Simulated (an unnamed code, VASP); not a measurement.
# Cross-check of CuF between VASP and the unnamed code

One calculation is typed for both programs; each brings its own data sets and cutoff. How far apart do they land? The cell is generated by rule, not measured, and may not be a known phase. The cell is taken from a series of runs on this material, whose earlier steps may have relaxed or scaled it; both programs get it as it stands.

Main program and level: unnamed code; plane waves, with VASP 6.6.1 beside it; single point at PBEsol.

The structure was built from a prototype and need not be the compound's stable phase.

## 1. Starting point

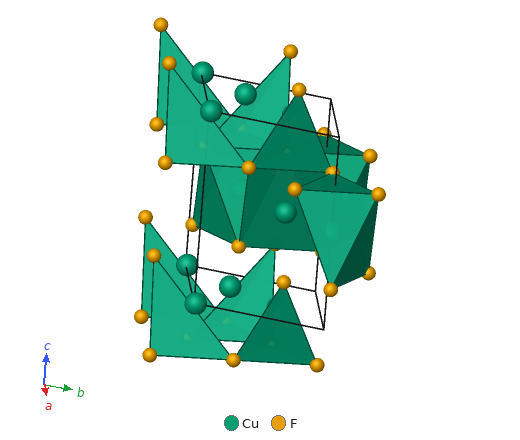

Start, viewed slightly off an axis; copper teal, fluorine orange. Some periodic images of atoms are drawn too.

## 2. VASP: single point, PBEsol

A single point gives forces, pressure and levels at one fixed geometry, so differences don't come from the geometry; what else differs is listed under the comparison.

Lines of VASP's logs that name or quote its potential files are left out.

Input file INCAR:

```
SYSTEM = CuF
PREC = Accurate
ENCUT = 600
EDIFF = 1E-06
NELM = 120
ISMEAR = 1
SIGMA = 0.2
LREAL = .FALSE.
ALGO = Normal
GGA = PS
NBANDS = 66
LASPH = .TRUE.
LORBIT = 11
LWAVE = .FALSE.
LCHARG = .FALSE.
ISIF = 2
GGA_COMPAT = .FALSE.
KPAR = 2
```

Input file POSCAR:

```
CuF
1.0
    4.0836402963     -2.3576853681      0.0000000000
    4.0836355711      2.3576935525      0.0000000000
    0.0000000000      0.0000000000      6.4699573338
Cu F
6 6
Direct
    0.3460859218      0.3205807894      1.0000000000
    0.6539141520      0.6666666743      0.0000000000
    0.0000000369      0.0127525592      1.0000000000
    0.3205808187      0.3460858925      0.5000000000
    0.6794192551      0.6666666743      0.5000000000
    0.0000000369      0.9872474561      0.5000000000
    0.6666667036      0.3333333410      0.2747301325
    0.0000000369      0.6666666743      0.2005406321
    0.3333333702      0.0000000076      0.2747301325
    0.0000000369      0.3333333410      0.7500000000
    0.3333333702      0.6666666743      0.7500000000
    0.6666667036      0.0000000076      0.7500000000
```

Input file KPOINTS:

```
Automatic mesh
0
Gamma
9 9 6
0 0 0
```

PAW data sets: Cu and F (PBE family, release 64).

Launch:

```console
$ mpirun -np 2 vasp_std
```

Numbers of over 12 decimals in the logs are rounded to 6 here.

The program printed:

```text
[banner, memory and clock lines left out]
running    2 mpi-ranks, on    1 nodes
 distrk:  each k-point on    1 cores,    2 groups
 distr:  one band on    1 cores,    1 groups

 POSCAR found type information on POSCAR CuF
 POSCAR found :  2 types and      12 ions
|                                                                             |
|               ----> ADVICE to this user running VASP <----                  |
|                                                                             |
|     You enforced a specific xc type in the INCAR file but a different       |
|     [... a line on the potential file left out ...]
|     I HOPE YOU KNOW WHAT YOU ARE DOING!                                     |
|                                                                             |

 LDA part: xc-table for (Slater+PW92), standard interpolation
 POSCAR, INCAR and KPOINTS ok, starting setup
 FFT: planning ... GRIDC
 FFT: planning ... GRID_SOFT
 FFT: planning ... GRID
 WAVECAR not read
 entering main loop
       N       E                     dE             d eps       ncg     rms          rms(c)
DAV:   1     0.164588836550E+04    0.16459E+04   -0.52210E+04  8328   0.294E+03
DAV:   2     0.349616375838E+03   -0.12963E+04   -0.12205E+04  8192   0.711E+02
DAV:   3    -0.707556411836E+01   -0.35669E+03   -0.33690E+03  9170   0.341E+02
DAV:   4    -0.515045061057E+02   -0.44429E+02   -0.42815E+02 12644   0.131E+02
DAV:   5    -0.525893238558E+02   -0.10848E+01   -0.10766E+01 12518   0.265E+01    0.167E+01
DAV:   6    -0.500625697914E+02    0.25268E+01   -0.53340E+01 12096   0.922E+01    0.133E+01
DAV:   7    -0.469654878929E+02    0.30971E+01   -0.13187E+01 11376   0.667E+01    0.403E+00
DAV:   8    -0.470130272670E+02   -0.47539E-01   -0.22740E+00 12824   0.138E+01    0.160E+00
DAV:   9    -0.469964559340E+02    0.16571E-01   -0.34226E-01 11048   0.177E+01    0.151E+00
DAV:  10    -0.469628306150E+02    0.33625E-01   -0.13763E-01 11624   0.101E+01    0.404E-01
DAV:  11    -0.469614635608E+02    0.13671E-02   -0.34665E-02 13064   0.217E+00    0.155E-01
DAV:  12    -0.469616001641E+02   -0.13660E-03   -0.44535E-03 10034   0.788E-01    0.105E-01
DAV:  13    -0.469615014329E+02    0.98731E-04   -0.63370E-04 11800   0.417E-01    0.281E-02
DAV:  14    -0.469615251150E+02   -0.23682E-04   -0.25247E-04 11318   0.159E-01    0.231E-02
DAV:  15    -0.469615179979E+02    0.71171E-05   -0.57640E-05 10928   0.125E-01    0.661E-03
DAV:  16    -0.469615177722E+02    0.22566E-06   -0.98927E-06 11046   0.384E-02
   1 F= -.46961518E+02 E0= -.46972171E+02  d E =0.319582E-01
```

Parts of OUTCAR (step 2):

```text
ion  position               nearest neighbor table
   1  0.346  0.321  0.000-   8 2.08  12 2.21  10 2.28  11 2.28   3 2.67   3 2.67   2 2.67   2 2.67

  LATTYP: Found a hexagonal cell.
 ALAT       =     4.7153789206
 C/A-ratio  =     1.3720970133

 Subroutine GETGRP returns: Found  6 space group operations
 (whereof  2 operations were pure point group operations)

The static configuration has the point symmetry C_1h.
 The point group associated with its full space group is C_3v.

 Found     62 irreducible k-points:

   k-points           NKPTS =     62   k-points in BZ     NKDIM =     62   number of bands    NBANDS=     66

   dimension x,y,z NGX =    40 NGY =   40 NGZ =   54
   dimension x,y,z NGXF=    80 NGYF=   80 NGZF=  108

   ENCUT  =  600.0 eV  44.10 Ry    6.64 a.u.   9.42  9.42 12.92*2*pi/ulx,y,z

   NELECT =     108.0000    total number of electrons

 k-points in reciprocal lattice and weights: Automatic mesh
   0.00000000  0.00000000  0.00000000       0.002
   0.11111111 -0.00000000  0.00000000       0.012
   0.22222222 -0.00000000  0.00000000       0.012
   0.33333333  0.00000000  0.00000000       0.012
   0.44444444 -0.00000000  0.00000000       0.012
   0.22222222  0.11111111  0.00000000       0.012
   0.33333333  0.11111111  0.00000000       0.025
   0.44444444  0.11111111  0.00000000       0.025
  -0.44444444  0.11111111  0.00000000       0.012
[...]
-0.44444444  0.22222222  0.50000000       0.025
  -0.33333333  0.33333333  0.50000000       0.004

 average (electrostatic) potential at core
       1 -64.7169       2 -64.7169       3 -64.7169       4 -64.7033       5 -64.7033
       6 -64.7033       7 -75.3044       8 -75.4837       9 -75.3044      10 -75.2219
      11 -75.2219      12 -75.2219

 E-fermi :   4.8090

 k-point     1 :       0.0000    0.0000    0.0000
  band No.  band energies     occupation
    ...
     51       4.3612      2.00686
     52       4.5303      2.06402
     53       4.5484      2.06922
     54       4.5736      2.07016
     55       4.5736      2.07016
     56       7.8741     -0.00000
     57      10.0738      0.00000
     58      11.4550      0.00000
     59      11.6529      0.00000
     60      11.7370      0.00000
    ...

 k-point     2 :       0.1111   -0.0000    0.0000
  band No.  band energies     occupation
    ...
     51       4.3714      2.00832
     52       4.4837      2.04367
     53       4.5020      2.05213
     54       4.6163      2.04188
     55       4.6355      2.01067
     56       7.8543     -0.00000
     57      10.2590      0.00000
     58      10.3265      0.00000
     59      10.5297      0.00000
     60      11.2770      0.00000
    ...

 k-point     3 :       0.2222   -0.0000    0.0000
  band No.  band energies     occupation
    ...
     51       4.4012      2.01406
     52       4.4675      2.03645
     53       4.5636      2.07091
     54       4.7021      1.77683
     55       4.7411      1.53981
     56       7.7852     -0.00000
     57       8.9704      0.00000
     58       9.3942      0.00000
     59      10.3118      0.00000
     60      10.8970      0.00000
    ...

  Total        0.8125941      0.8125941      0.8374016      0.0000000     -0.0000000      0.0000000
  in kB       10.4500658     10.4500658     10.7690933      0.0000000     -0.0000000      0.0000000
  external PRESSURE =      10.5564083 kB  Pullay stress =       0.0000000 kB

  energy-cutoff  :      600.00
  volume of cell :      124.58
      direct lattice vectors                 reciprocal lattice vectors
     4.083640296 -2.357685368  0.000000000     0.122440059 -0.212071912  0.000000000
     4.083635571  2.357693552  0.000000000     0.122439634  0.212072157  0.000000000
     0.000000000  0.000000000  6.469957334     0.000000000  0.000000000  0.154560525

 POSITION                                       TOTAL-FORCE (eV/Angst)
 -----------------------------------------------------------------------------------
      2.72243     -0.06013      0.00000         0.000000     -0.350490     -0.174000
      5.39277      0.03007      0.00000        -0.303533      0.175245     -0.174000
      0.05208      0.03007      0.00000         0.303533      0.175245     -0.174000
      2.72243      0.06014      3.23498        -0.000000      0.169169      0.140080
      5.49693     -0.03006      3.23498         0.146504     -0.084584      0.140080
      4.03156      2.32763      3.23498        -0.146504     -0.084584      0.140080
      4.08364     -0.78589      1.77749        -0.000000     -0.000000      0.082215
      2.72242      1.57180      1.29749        -0.000000     -0.000000     -0.076857
      1.36121     -0.78590      1.77749        -0.000000     -0.000000      0.082215
      1.36121      0.78590      4.85247        -0.032374     -0.018691      0.004729
      4.08364      0.78590      4.85247         0.032374     -0.018691      0.004729
      2.72243     -1.57179      4.85247        -0.000000      0.037382      0.004729
 -----------------------------------------------------------------------------------
    total drift:                               -0.000143      0.000594     -0.000490

  FREE ENERGIE OF THE ION-ELECTRON SYSTEM (eV)
  ---------------------------------------------------
  free  energy   TOTEN  =       -46.9615177722 eV

  energy  without entropy=      -46.9934759707  energy(sigma->0) =      -46.97217051

 total charge
# of ion       s       p       d       tot
------------------------------------------
    1        0.260   0.204   9.342   9.805
    2        0.260   0.204   9.342   9.805
    3        0.260   0.204   9.342   9.805
    4        0.258   0.204   9.342   9.804
    5        0.258   0.204   9.342   9.804
    6        0.258   0.204   9.342   9.804
    7        1.744   4.273   0.000   6.017
    8        1.743   4.282   0.000   6.025
    9        1.744   4.273   0.000   6.017
   10        1.745   4.270   0.000   6.015
   11        1.745   4.270   0.000   6.015
   12        1.745   4.270   0.000   6.015
--------------------------------------------------
tot         12.020  26.861  56.051  94.932

[... 3 further parts left out ...]
```

The run ends at a pressure of 1.06 GPa, with forces up to 0.39 eV/Å.

(Continued in part 2 of 2.)

[Lines on the potential files, build, host, timing and source positions are cut from VASP's logs without a mark.]

[Logs are printed without paths, hosts, clocks, repeated set-up lines and the standing remarks that a program may print on its own settings, such as how far it seeks lower states.]

[Hosts, paths, dates, database ids (printed as entryN), source tags and the programs' standing remarks are cut or masked in the printed files.]
